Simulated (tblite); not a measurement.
## Geometry relaxation of C4H11NSSi (part 1 of 2)

The run: geometry relaxation of C4H11NSSi. Method and program: GFN2-xTB geometry optimisation, gas phase (tblite 0.8.0).

It belongs to a series of runs on one base structure; here: Ge replaced by Si.

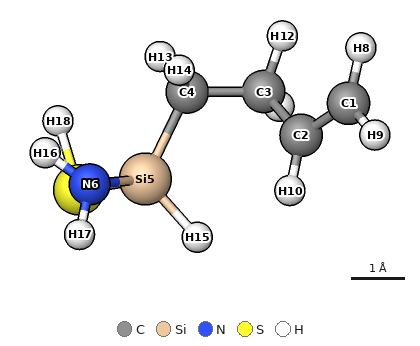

The starting structure (ball-and-stick view, seen at a tilt; atoms are numbered from 1 in the order of the input).

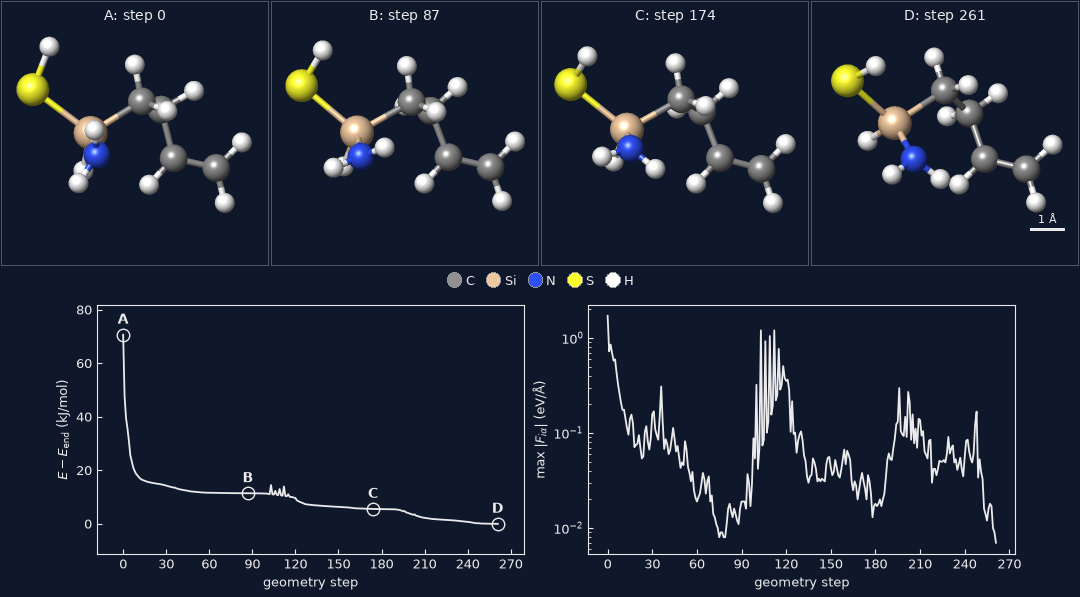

Frames of the relaxation (ball-and-stick view, seen at a tilt) above the curves, on which the letters mark them (steps are counted from 0).

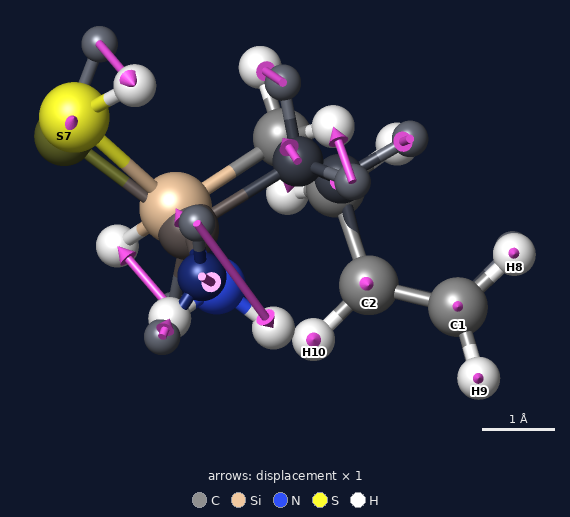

Start (faint) and end (solid) with the displacements as pink arrows, at true length (ball-and-stick view, seen at a tilt). The two geometries are laid on each other by the best rigid fit. The atom that moves furthest after the best rigid fit is H16 (2.38 Å). By element the largest moves are H 2.38 Å, S 0.85 Å, C 0.82 Å, N 0.67 Å, Si 0.39 Å. Distances before and after: S7–H18 1.415 → 1.322 Å, Si5–N6 1.785 → 1.719 Å, C4–Si5 1.842 → 1.898 Å, C3–C4 1.482 → 1.533 Å. Among the angles that change: N6–Si5–H15 108.6° → 119.1°, Si5–S7–H18 105.6° → 96.0°, S7–Si5–H15 110.6° → 101.6°. After 261 geometry steps the energy has fallen by 70.6 kJ/mol. The largest force component goes from 1.7 to 0.007 eV/Å. (Atoms are counted from 1 in the order of the input.)

The input that produced these results follows, with the program's output.

Input file:
```
{"job": {"kind": "relax", "xc": "GFN2-xTB", "basis": "xTB"}, "charge": 0, "multiplicity": 1}
C     -2.945700     0.546100    -0.042900
C     -1.819800     0.145700    -0.625000
C     -1.040800    -0.953500     0.055100
C      0.313500    -0.466300     0.409200
Si     1.348600     0.088200    -1.010000
N      2.088300     1.642300    -0.536400
S      2.973400    -1.296100    -1.377700
H     -3.313400     0.110800     0.884400
H     -3.493500     1.337000    -0.534800
H     -1.481100     0.611600    -1.543600
H     -1.065300    -1.890300    -0.524300
H     -1.582500    -1.150400     1.028300
H      0.863400    -1.268900     0.973500
H      0.183300     0.404000     1.087300
H      0.550000     0.299900    -2.248800
H      2.834900     1.519500     0.185500
H      2.352200     2.253200    -1.320600
H      3.225600    -1.926400    -0.135900
```

The first line tells a small driver script what to run in tblite; the rest is the geometry in Å.

Launch command:
```bash
OMP_NUM_THREADS=1 python <driver script> task.json out
```

Log:
```
step      E/eV     max force
  0    -599.96325    2.056
  1    -600.20140    1.038
  2    -600.28603    0.946
  3    -600.32534    0.704
  4    -600.37400    0.608
  5    -600.43011    0.617
  6    -600.45409    0.445
  7    -600.47681    0.331
  8    -600.49100    0.303
  9    -600.50178    0.227
 10    -600.50843    0.231
 11    -600.51492    0.200
 12    -600.52056    0.155
 13    -600.52448    0.118
 14    -600.52683    0.100
 15    -600.52876    0.150
 16    -600.53091    0.171
 17    -600.53288    0.136
 18    -600.53427    0.080
 19    -600.53535    0.085
 20    -600.53652    0.086
 21    -600.53776    0.110
 22    -600.53882    0.095
 23    -600.53961    0.061
 24    -600.54028    0.062
 25    -600.54106    0.107
 26    -600.54206    0.123
 27    -600.54324    0.108
 28    -600.54447    0.087
 29    -600.54581    0.096
 30    -600.54740    0.169
 31    -600.54912    0.179
 32    -600.55078    0.113
 33    -600.55226    0.096
 34    -600.55359    0.104
 35    -600.55501    0.176
 36    -600.55508    0.339
 37    -600.55796    0.153
 38    -600.55935    0.086
 39    -600.56160    0.091
 40    -600.56212    0.086
 41    -600.56367    0.085
 42    -600.56445    0.078
 43    -600.56571    0.088
 44    -600.56633    0.172
 45    -600.56758    0.104
 46    -600.56862    0.076
 47    -600.56984    0.082
 48    -600.57031    0.065
 49    -600.57083    0.057
 50    -600.57128    0.051
 51    -600.57184    0.050
 52    -600.57246    0.094
 53    -600.57303    0.071
 54    -600.57366    0.045
 55    -600.57404    0.042
 56    -600.57443    0.039
 57    -600.57465    0.046
 58    -600.57480    0.030
 59    -600.57493    0.024
 60    -600.57508    0.024
 61    -600.57517    0.024
 62    -600.57527    0.028
 63    -600.57541    0.036
 64    -600.57563    0.041
 65    -600.57589    0.047
 66    -600.57609    0.032
 67    -600.57620    0.041
 68    -600.57628    0.037
 69    -600.57636    0.023
 70    -600.57646    0.025
 71    -600.57650    0.016
 72    -600.57652    0.014
 73    -600.57656    0.014
 74    -600.57659    0.013
 75    -600.57662    0.010
 76    -600.57664    0.011
 77    -600.57665    0.010
 78    -600.57667    0.012
 79    -600.57669    0.010
 80    -600.57672    0.014
 81    -600.57675    0.018
 82    -600.57679    0.019
 83    -600.57683    0.016
 84    -600.57689    0.019
 85    -600.57692    0.019
 86    -600.57696    0.019
 87    -600.57698    0.017
 88    -600.57704    0.014
 89    -600.57710    0.019
 90    -600.57717    0.023
 91    -600.57724    0.022
 92    -600.57731    0.022
 93    -600.57737    0.018
 94    -600.57743    0.037
 95    -600.57751    0.034
 96    -600.57761    0.021
 97    -600.57772    0.030
 98    -600.57799    0.093
 99    -600.57836    0.061
100    -600.57795    0.373
101    -600.57965    0.047
102    -600.58059    0.071
103    -600.54533    1.632
104    -600.58136    0.075
105    -600.58185    0.086
106    -600.56773    1.220
107    -600.58305    0.103
108    -600.58410    0.133
109    -600.56063    1.492
110    -600.58536    0.157
111    -600.58637    0.200
112    -600.55062    1.662
113    -600.58764    0.228
114    -600.58859    0.262
115    -600.58076    1.077
116    -600.59054    0.303
117    -600.59158    0.352
118    -600.59222    0.668
119    -600.59419    0.436
120    -600.59542    0.399
121    -600.60452    0.387
122    -600.60735    0.297
123    -600.61030    0.114
124    -600.61235    0.285
125    -600.61493    0.135
126    -600.61770    0.120
127    -600.61966    0.069
128    -600.62036    0.089
129    -600.62117    0.114
130    -600.62183    0.124
131    -600.62251    0.108
132    -600.62305    0.062
133    -600.62343    0.052
134    -600.62371    0.040
135    -600.62404    0.039
136    -600.62456    0.041
137    -600.62513    0.041
138    -600.62572    0.058
139    -600.62617    0.051
140    -600.62651    0.059
141    -600.62682    0.034
142    -600.62715    0.036
143    -600.62741    0.036
144    -600.62762    0.034
145    -600.62782    0.032
146    -600.62802    0.038
147    -600.62828    0.049
148    -600.62859    0.057
149    -600.62896    0.059
150    -600.62934    0.046
151    -600.62975    0.046
152    -600.63019    0.065
153    -600.63067    0.083
154    -600.63110    0.058
155    -600.63144    0.046
156    -600.63175    0.044
157    -600.63217    0.055
158    -600.63284    0.073
159    -600.63370    0.097
160    -600.63450    0.061
161    -600.63491    0.089
162    -600.63540    0.069
163    -600.63567    0.060
164    -600.63615    0.033
165    -600.63632    0.030
166    -600.63652    0.036
167    -600.63664    0.030
168    -600.63680    0.028
169    -600.63698    0.034
170    -600.63716    0.048
171    -600.63736    0.058
172    -600.63757    0.047
173    -600.63776    0.028
174    -600.63789    0.022
175    -600.63799    0.039
176    -600.63810    0.038
177    -600.63822    0.027
178    -600.63828    0.017
179    -600.63832    0.017
180    -600.63834    0.020
181    -600.63838    0.018
182    -600.63843    0.023
183    -600.63849    0.027
184    -600.63855    0.022
185    -600.63861    0.026
186    -600.63869    0.029
187    -600.63881    0.040
188    -600.63902    0.061
189    -600.63934    0.076
190    -600.63980    0.069
191    -600.64040    0.062
192    -600.64121    0.098
193    -600.64246    0.131
194    -600.64440    0.170
195    -600.64702    0.164
196    -600.64574    0.361
197    -600.65102    0.109
198    -600.65248    0.107
199    -600.65480    0.112
200    -600.65668    0.166
201    -600.65839    0.109
202    -600.66073    0.294
203    -600.65887    0.311
204    -600.66388    0.111
205    -600.66493    0.207
206    -600.66693    0.109
207    -600.66894    0.139
208    -600.67031    0.076
209    -600.67143    0.189
210    -600.67202    0.144
211    -600.67338    0.132
212    -600.67388    0.138
213    -600.67492    0.077
214    -600.67563    0.079
215    -600.67637    0.071
216    -600.67706    0.088
217    -600.67706    0.117
218    -600.67785    0.040
219    -600.67818    0.055
220    -600.67859    0.046
221    -600.67880    0.037
222    -600.67900    0.055
223    -600.67921    0.060
224    -600.67946    0.053
225    -600.67973    0.053
226    -600.68015    0.055
227    -600.68064    0.054
228    -600.68111    0.066
229    -600.68153    0.094
230    -600.68195    0.070
231    -600.68244    0.078
232    -600.68300    0.081
233    -600.68363    0.067
234    -600.68426    0.054
235    -600.68490    0.051
236    -600.68529    0.056
237    -600.68556    0.084
238    -600.68599    0.059
239    -600.68682    0.041
240    -600.68747    0.057
241    -600.68847    0.083
242    -600.68949    0.085
243    -600.69071    0.073
244    -600.69179    0.062
245    -600.69257    0.062
246    -600.69324    0.066
247    -600.69339    0.133
248    -600.69321    0.186
249    -600.69426    0.035
250    -600.69445    0.068
251    -600.69478    0.046
252    -600.69497    0.039
253    -600.69512    0.020
254    -600.69518    0.018
255    -600.69525    0.014
256    -600.69530    0.018
257    -600.69535    0.018
258    -600.69539    0.017
259    -600.69543    0.012
260    -600.69546    0.011
261    -600.69548    0.010
```

Trajectory as extended XYZ (Å, eV, eV/Å), 12 of the 262 frames kept, from step=0 to step=261:
```
18
Properties=species:S:1:pos:R:3:forces:R:3 step=0 energy=-599.96325
C    -2.9457    0.5461   -0.0429    0.3130   0.3060  -0.6670
C    -1.8198    0.1457   -0.6250   -0.7600  -0.5210   0.8660
C    -1.0408   -0.9535    0.0551   -1.6170  -0.1740   0.4220
C     0.3135   -0.4663    0.4092    1.0610  -0.3310   1.7120
Si    1.3486    0.0882   -1.0100    0.8990   1.6740  -0.7840
N     2.0883    1.6423   -0.5364    0.0560  -0.9690  -0.1230
S     2.9734   -1.2961   -1.3777    0.4850  -0.9350   0.7660
H    -3.3134    0.1108    0.8844    0.0330   0.2890  -0.4440
H    -3.4935    1.3370   -0.5348   -0.3020  -0.0500   0.3970
H    -1.4811    0.6116   -1.5436    0.0010  -0.2970   0.2810
H    -1.0653   -1.8903   -0.5243    0.2430   0.3510   0.0150
H    -1.5825   -1.1504    1.0283    0.3730  -0.1330  -0.9230
H     0.8634   -1.2689    0.9735   -0.4920   0.6640  -0.1950
H     0.1833    0.4040    1.0873    0.1830  -0.5490  -0.2170
H     0.5500    0.2999   -2.2488    0.6760  -0.1940   0.3260
H     2.8349    1.5195    0.1855   -0.7710   0.5110  -1.1400
H     2.3522    2.2532   -1.3206    0.1440  -0.4510   0.8850
H     3.2256   -1.9264   -0.1359   -0.5260   0.8080  -1.1770
18
Properties=species:S:1:pos:R:3:forces:R:3 step=24 energy=-600.54028
C    -3.0096    0.5903   -0.0402    0.0100  -0.0010   0.0170
C    -1.8806    0.1178   -0.5346   -0.0160   0.0380   0.0000
C    -1.0488   -0.9565    0.0864    0.0100   0.0010  -0.0340
C     0.3537   -0.4609    0.4619   -0.0230   0.0100  -0.0280
Si    1.4259    0.0969   -1.0115   -0.0560   0.0040   0.0070
N     2.0938    1.6281   -0.5818    0.0250  -0.0360  -0.0320
S     2.9045   -1.4484   -1.4383    0.0060  -0.0080   0.0250
H    -3.4325    0.2300    0.8832    0.0210  -0.0570   0.0100
H    -3.5696    1.3624   -0.5405    0.0160   0.0120   0.0040
H    -1.4943    0.5229   -1.4597    0.0140  -0.0120  -0.0080
H    -0.9579   -1.7866   -0.6192    0.0100  -0.0170  -0.0390
H    -1.5494   -1.3349    0.9805   -0.0120   0.0120   0.0270
H     0.8577   -1.2607    1.0072   -0.0050  -0.0340   0.0330
H     0.2425    0.3734    1.1538    0.0240   0.0450   0.0060
H     0.7926    0.2498   -2.3105   -0.0080   0.0010   0.0100
H     2.7389    1.6749    0.1924   -0.0400   0.0430   0.0070
H     2.4077    2.2399   -1.3181    0.0370  -0.0180   0.0130
H     3.1166   -1.8321   -0.1872   -0.0140   0.0170  -0.0160
18
Properties=species:S:1:pos:R:3:forces:R:3 step=47 energy=-600.56984
C    -2.9946    0.5674    0.0134    0.0000   0.0050   0.0200
C    -1.8681    0.1433   -0.5266   -0.0300  -0.0030  -0.0050
C    -1.0286   -0.9551    0.0385   -0.0380   0.0160  -0.0120
C     0.3472   -0.4266    0.4567   -0.0170  -0.0060   0.0130
Si    1.4129    0.0902   -1.0292    0.0730  -0.0370  -0.0050
N     2.1061    1.6247   -0.6777    0.0350   0.0050  -0.0020
S     2.8489   -1.5041   -1.4182    0.0210   0.0190   0.0030
H    -3.3897    0.1168    0.9099   -0.0320   0.0100  -0.0030
H    -3.5705    1.3743   -0.4080    0.0160  -0.0210  -0.0030
H    -1.4784    0.6103   -1.4208   -0.0240   0.0070   0.0090
H    -0.8992   -1.7413   -0.7113   -0.0220   0.0020   0.0200
H    -1.5389   -1.3889    0.9033    0.0360  -0.0080  -0.0190
H     0.8495   -1.2033    1.0374    0.0140  -0.0020  -0.0100
H     0.2004    0.4223    1.1248    0.0100   0.0260  -0.0090
H     0.7783    0.2003   -2.3327   -0.0130   0.0080   0.0010
H     2.3840    1.8624    0.2616   -0.0180  -0.0050  -0.0390
H     2.7431    2.0338   -1.3433   -0.0150  -0.0110   0.0450
H     3.0889   -1.8202   -0.1544    0.0050  -0.0050  -0.0020
```

Cost: the GFN2-xTB geometry optimisation behind this (18 atoms in its input) took 3.7 s of wall time on one thread of Arm Neoverse N1, with a peak memory of 0.18 GiB. The host was shared with other jobs.
